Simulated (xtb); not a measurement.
# GFN2-xTB run of C2H8BPS (SMILES CSB(C)P)

Wanted: a geometry optimisation of C2H8BPS. 

The results are computed with xtb 6.7.1.

3 further runs of the same task are left out: 3 set aside as unsound or not needed.

## (1) Starting point

C2H8BPS: 13 atoms, total charge 0, spin state singlet. SMILES: `CSB(C)P`. Geometry: relaxed at GFN2-xTB. This is one conformer, not always the lowest. The run starts from this shape.

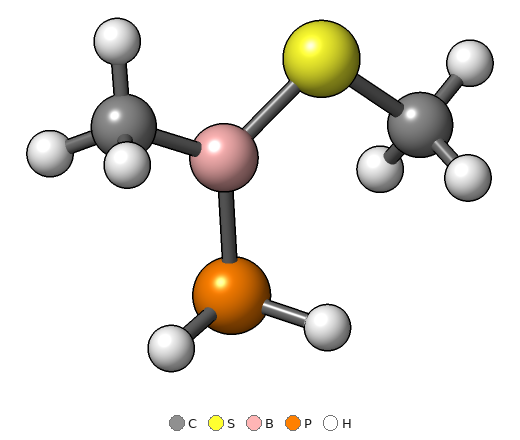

The structure, seen from a chosen angle (carbon grey, sulfur yellow, boron pink, phosphorus orange, hydrogen white).

## (2) A structure relaxation at GFN2-xTB

The input, xcontrol:

```
$chrg 0
$spin 0
$end
```

The input, struc.xyz:

```xyz
13

C     -1.98798000    -0.17535000     1.20350000
S     -0.84318000    -1.29114000     0.31859000
B      0.36889000    -0.21007000    -0.39313000
C      1.51884000    -0.85080000    -1.26871000
P      0.23263000     1.69216000    -0.24355000
H     -1.51962000     0.16300000     2.12332000
H     -2.88013000    -0.74897000     1.43092000
H     -2.23314000     0.67269000     0.56928000
H      1.65576000    -0.30939000    -2.20524000
H      2.47559000    -0.79798000    -0.74687000
H      1.34199000    -1.89762000    -1.50733000
H      1.57475000     1.96929000    -0.41689000
H      0.29559000     1.78419000     1.13610000
```

The run is started by

```console
$ xtb struc.xyz -I xcontrol -o vtight --gfn 2 > run.log 2> xtb.err
```

Output:

```text
* xtb version 6.7.1
[...]
          :  # basis functions                  40          :
[...]
          :  # electrons                        30          :
[...]
          :  Hamiltonian                  GFN2-xTB          :
[...]
          :  net charge                          0          :
          :  unpaired electrons                  0          :
[...]
   *** convergence criteria satisfied after 13 iterations ***
[...]
   *** GEOMETRY OPTIMIZATION CONVERGED AFTER 5 ITERATIONS ***
[...]
   *** convergence criteria satisfied after 3 iterations ***
[...]
         ::                     SUMMARY                     ::
         :::::::::::::::::::::::::::::::::::::::::::::::::::::
         :: total energy             -15.353836758261 Eh    ::
         :: gradient norm              0.000070311074 Eh/a0 ::
         :: HOMO-LUMO gap              3.673937423132 eV    ::
         ::.................................................::
         :: SCC energy               -15.514445002508 Eh    ::
         :: -> isotropic ES            0.027802669962 Eh    ::
         :: -> anisotropic ES          0.001709875798 Eh    ::
         :: -> anisotropic XC          0.008168285441 Eh    ::
         :: -> dispersion             -0.008635753779 Eh    ::
         :: repulsion energy           0.160608244247 Eh    ::
         :: add. restraining           0.000000000000 Eh    ::
         :: total charge               0.000000000000 e     ::
         :::::::::::::::::::::::::::::::::::::::::::::::::::::
[...]
        15        2.0000           -0.3801922             -10.3456 (HOMO)
        16                         -0.2451775              -6.6716 (LUMO)
[...]
     #   Z          covCN         q      C6AA      α(0)
     1   6 C        3.744    -0.055    21.638     6.636
     2  16 S        1.943    -0.212   150.090    20.620
     3   5 B        2.752     0.290    17.096     6.920
     4   6 C        3.689    -0.190    24.438     7.075
     5  15 P        2.979    -0.254   172.070    23.566
     6   1 H        0.925     0.056     2.249     2.345
     7   1 H        0.925     0.066     2.128     2.281
     8   1 H        0.925     0.067     2.122     2.278
     9   1 H        0.924     0.045     2.383     2.414
    10   1 H        0.924     0.049     2.331     2.388
    11   1 H        0.925     0.041     2.437     2.441
    12   1 H        0.977     0.051     2.304     2.372
    13   1 H        0.977     0.046     2.360     2.401
[...]
     #   Z sym  total        # sym  WBO       # sym  WBO       # sym  WBO
 ---------------------------------------------------------------------------
     1   6 C    3.978 --     2 S    0.995     7 H    0.983     6 H    0.981
                             8 H    0.972
     2  16 S    2.343 --     3 B    1.264     1 C    0.995
     3   5 B    3.432 --     2 S    1.264     4 C    1.040     5 P    1.020
     4   6 C    3.980 --     3 B    1.040    11 H    0.982     9 H    0.965
                            10 H    0.957
     5  15 P    3.029 --     3 B    1.020    12 H    0.963    13 H    0.950
     6   1 H    0.997 --     1 C    0.981
     7   1 H    0.995 --     1 C    0.983
     8   1 H    0.996 --     1 C    0.972
     9   1 H    0.998 --     4 C    0.965
    10   1 H    0.998 --     4 C    0.957
    11   1 H    0.998 --     4 C    0.982
[...]
molecular dipole:
                 x           y           z       tot (Debye)
 q only:       -0.061       0.020       0.263
   full:        0.192       0.189       0.360       1.143
molecular quadrupole (traceless):
[...]
          | TOTAL ENERGY              -15.353836758261 Eh   |
          | GRADIENT NORM               0.000070311074 Eh/α |
          | HOMO-LUMO GAP               3.673937423132 eV   |
           -------------------------------------------------
[...]
```

Standard error:

```text
normal termination of xtb
```

It took 0.14 s on 1 thread of Intel Xeon at 2.70GHz, shared host.

The path in brief:

```
step  energy from the first frame kept (eV)
   0                                 0.0000
   1                                 0.0000
   2                                 0.0000
   3                                 0.0000
   4                                 0.0000
```

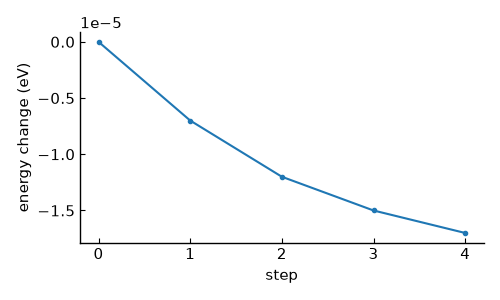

Energy along the run.

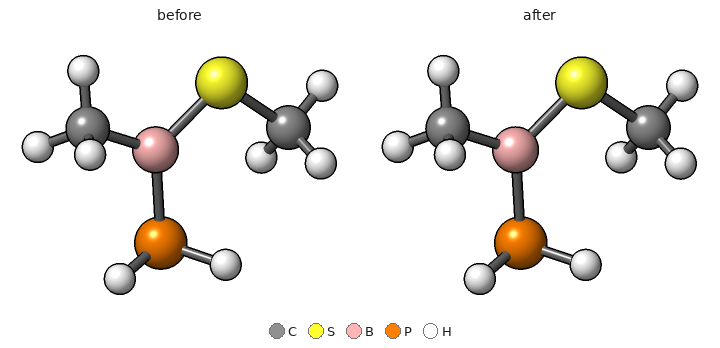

Before and after, at one scale.

After the run. Bond lengths: C1–S2 1.827 Å, S2–B3 1.773 Å, B3–C4 1.581 Å, B3–P5 1.913 Å, C1–H6 1.086 Å, C1–H7 1.085 Å, C1–H8 1.087 Å, C4–H9 1.090 Å, C4–H10 1.091 Å, C4–H11 1.088 Å, P5–H12 1.381 Å, P5–H13 1.384 Å. Some angles: C1–S2–B3 104.5°, S2–B3–C4 118.2°, S2–B3–P5 121.8°, C4–B3–P5 119.9°, S2–C1–H6 109.3°, S2–C1–H7 107.1°, S2–C1–H8 109.5°, B3–C4–H9 111.4°, B3–C4–H10 110.7°, B3–C4–H11 113.1°.

## (3) Outcome

At GFN2-xTB:

| quantity | value |
| --- | --- |
| total energy at the end | -15.35384 Eh |
| dipole moment | 1.14 D |
| HOMO energy | -10.35 eV |
| LUMO energy | -6.67 eV |
| HOMO–LUMO gap | 3.67 eV |
| dispersion energy | -22.67 kJ/mol |
| mean polarisability (D4 model) | 83.7 bohr³ |

In words: At the final geometry: Bond lengths: C1–S2 1.827 Å, S2–B3 1.773 Å, B3–C4 1.581 Å, B3–P5 1.913 Å, C1–H6 1.086 Å, C1–H7 1.085 Å, C1–H8 1.087 Å, C4–H9 1.090 Å, C4–H10 1.091 Å, C4–H11 1.088 Å, P5–H12 1.381 Å, P5–H13 1.384 Å. Some angles: C1–S2–B3 104.5°, S2–B3–C4 118.2°, S2–B3–P5 121.8°, C4–B3–P5 119.9°, S2–C1–H6 109.3°, S2–C1–H7 107.1°, S2–C1–H8 109.5°, B3–C4–H9 111.4°, B3–C4–H10 110.7°, B3–C4–H11 113.1°. The optimisation took 5 steps and changed the energy by -0.000 eV. Mulliken charges run from -0.25 on P5 to +0.29 on B3.
